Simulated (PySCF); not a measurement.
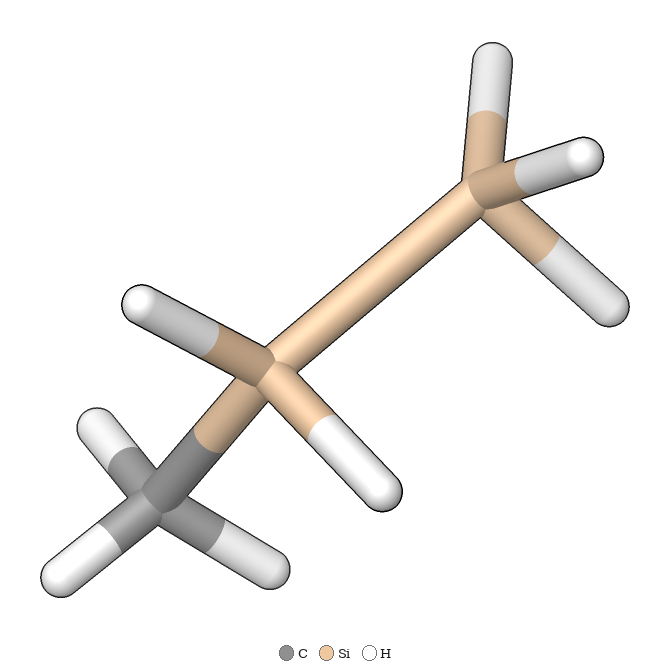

Geometry: a distorted geometry made from a computed GFN2-xTB structure, not a minimum. Level of theory: CAM-B3LYP/def2-SVPD, gas phase (PySCF 2.14.0). Excitations: vertical, linear response.

Predict the main results.

The species is CH₈Si₂ (`C[SiH2][SiH3]`).
- dipole moment: 1.38 D
- HOMO energy (Kohn–Sham orbital): −9.51 eV
- LUMO energy (Kohn–Sham orbital): 0.10 eV
- HOMO–LUMO gap: 9.62 eV
- mean static polarisability: 79.7 bohr³
- lowest vertical singlet excitation: 6.48 eV
- its oscillator strength: 0.136

Time and hardware: the TDDFT CAM-B3LYP/def2-SVPD run behind this (11 atoms in its input) took 8.6 s on one thread (processor not recorded).
